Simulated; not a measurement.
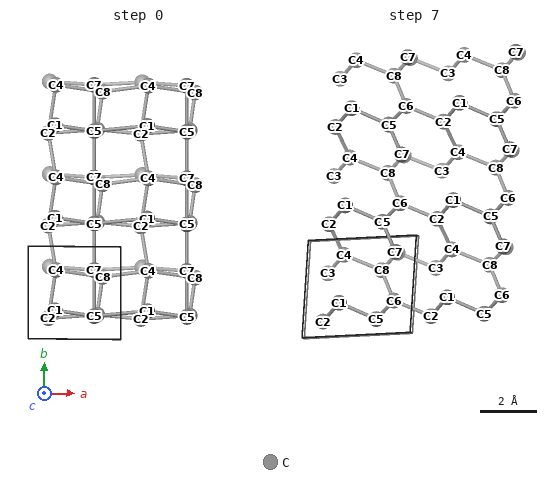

The structure of crystalline C (a generated structure, set up in P1) (coarse preliminary run) before (left) and after (right) a relaxation, at one scale.

The picture is a ball-and-stick view of the cell of the calculation, repeated 2 × 3 × 1 with one cell outlined, seen along the c axis.

Level of theory: DFT PBE, scalar-relativistic, plane waves, PAW. Set-up: plane-wave cutoff 420 eV; k-point mesh 6 × 6 × 6; occupations gaussian; smearing width 0.2 eV; no spin polarisation; cell and atoms relaxed; force threshold 0.025 eV/Å; at most 60 steps.

Question: What changed between the two?

Answer: The run was cut off at its time limit before the relaxation converged, so the last structure is only a point on the way. The atom that moves furthest relative to the cell is C7 (0.67 Å along [1 1 1]). Cell: a 3.319 → 3.879 Å (+16.8 %), b 3.318 → 3.494 Å (+5.3 %), c 4.074 → 3.852 Å (−5.5 %), α 90.4° → 89.4°, β 87.7° → 90.3°, γ 90.5° → 83.5°. Volume +15.7 %. Some distances before and after: C3–C7 1.624 → 2.610 Å, C5–C7 1.652 → 2.617 Å, C4–C8 1.703 → 2.631 Å, C2–C6 1.752 → 2.652 Å. New bonds form: C1–C2 (2.08 → 1.46 Å). Bonds break: C1–C3 (1.80 → 2.60 Å), C2–C4 (1.76 → 2.61 Å), C2–C6 (1.75 → 2.65 Å), C3–C7 (1.62 → 2.61 Å). Bond angles that change, for instance: C2–C4–C3 76.8° → 128.0°, C2–C6–C8 87.7° → 127.6°, C3–C7–C5 87.5° → 126.5°. The space group stays P1 (No. 1). Over 7 geometry steps the energy falls by 15.293 eV per cell of the calculation. Largest force component: 3.2 eV/Å at the start, 2.2 eV/Å at the end. The pressure goes from 29.55 to 14.07 GPa. Cost: 120 s on 1 thread of Arm Neoverse V2 (shared host), peak memory 0.39 GiB.
